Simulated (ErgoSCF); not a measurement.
# [BCl2]+ (SMILES Cl[B+]Cl): PBE/6-31G(d) (Cartesian functions)

What is the vertical singlet–triplet gap of [BCl2]+ at PBE/6-31G* (Cartesian functions)? 

The results are computed with ErgoSCF 3.8.

5 further runs of the same task are left out: 2 that didn't finish, 3 set aside as unsound or not needed.

## (1) Starting point

[BCl2]+: 3 atoms, total charge +1, spin state singlet. As SMILES, `Cl[B+]Cl`. The coordinates come from a GFN2-xTB relaxation.

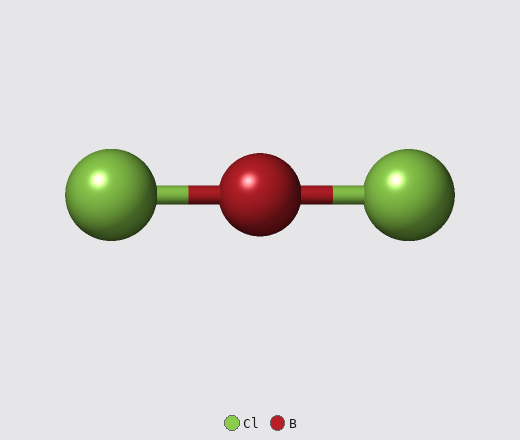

The structure, seen from a chosen angle (chlorine green, boron red).

## (2) The energy at PBE/6-31G(d) (Cartesian functions)

input.xyz reads:

```xyz
3
BCl2
Cl    -1.238380     0.766480    -0.591300
B      0.000740     0.001360     0.000550
Cl     1.237640    -0.767840     0.590740
```

Command:

```bash
ergo -m input.xyz -e 'set_nthreads(1)' -e 'scf.output_mulliken_pop = 1' -e 'scf.max_number_of_iterations = 100' -e 'tmpdir = "."' -e 'basis = "6-31Gs"' -e 'scf.convergence_threshold = 1e-06' -e 'charge = 1' -e 'use_6_d_functions = 1' -e 'run "PBE"'
```

The log of the run:

```text
[...]
INMA  use_6_d_functions := 1
[...]
INSC Energy   1 =       -523.40398306248
[...]
INDE PURIFICATION CONVERGED after 26 iterations
[...]
INDE PURIFICATION CONVERGED after 44 iterations
[...]
INDE PURIFICATION CONVERGED after 32 iterations
[...]
INDE PURIFICATION CONVERGED after 32 iterations
[...]
INDE E(LUMO) - E(HOMO) <=          0.25881040276 =          7.04258986757 eV
[...]
INSC Energy  21 =       -944.52505170469  ( diff     -0.000000000017735 )
[...]
RESC CONVERGED after  21 iterations.
RESC FINAL ENERGY:       -944.52505170469
[...]
INSC SCF: dipole_moment_x [atomic units] =       0.00083371
INSC SCF: dipole_moment_y [atomic units] =       0.00020433
INSC SCF: dipole_moment_z [atomic units] =       0.00047099
[...]
```

Run time: 21 s. Hardware: 1 thread of Intel Xeon at 2.50GHz (Skylake/Cascade Lake), shared host; peak memory 0.27 GiB.

## (3) The triplet

geom.xyz reads:

```xyz
3

Cl    -1.238380     0.766480    -0.591300
B      0.000740     0.001360     0.000550
Cl     1.237640    -0.767840     0.590740
```

Command:

```bash
ergo -m geom.xyz -e 'set_nthreads(1)' -e 'scf.max_number_of_iterations = 100' -e 'charge = 1' -e 'spin_polarization = 2' -e 'scf.output_mulliken_pop = 1' -e 'basis = "6-31Gs"' -e 'use_6_d_functions = 1' -e 'scf.convergence_threshold = 1e-06' -e 'tmpdir = "."' -e 'run "PBE"'
```

The log of the run:

```text
[...]
INMA  use_6_d_functions := 1
[...]
INSC Energy   1 =       -523.41691311265
[...]
INDE PURIFICATION CONVERGED after 49 iterations
[...]
INDE PURIFICATION CONVERGED after 67 iterations
[...]
INDE PURIFICATION CONVERGED after 46 iterations
[...]
INDE E(LUMO) - E(HOMO) <=          0.01505267043 =          0.40960403115 eV
[...]
INSC Energy  41 =       -944.29305255640  ( diff     -0.000000000010459 )
[...]
RESC CONVERGED after  41 iterations.
RESC FINAL ENERGY:       -944.29305255640
RESC FINAL <S2> =          2.00310690987
[...]
INSC SCF: dipole_moment_x [atomic units] =      -0.00180907
INSC SCF: dipole_moment_y [atomic units] =      -0.00143625
INSC SCF: dipole_moment_z [atomic units] =       0.00079081
[...]
```

Run time: 50 s. Hardware: 1 thread of Intel Xeon at 2.50GHz (Skylake/Cascade Lake), shared host; peak memory 0.27 GiB.

## (4) What came out

Level: PBE/6-31G* (Cartesian functions).

| quantity | value |
| --- | --- |
| singlet: total energy | -944.52505 Eh |
| triplet: total energy | -944.29305 Eh |
| triplet: ⟨S²⟩ | 2.003 |
| vertical energy of the triplet above the singlet | 6.313 eV |

In words: At this shape the triplet lies 6.31 eV (609 kJ/mol) above the singlet. Mulliken charges (triplet) run from +0.05 on B2 to +0.48 on Cl1.
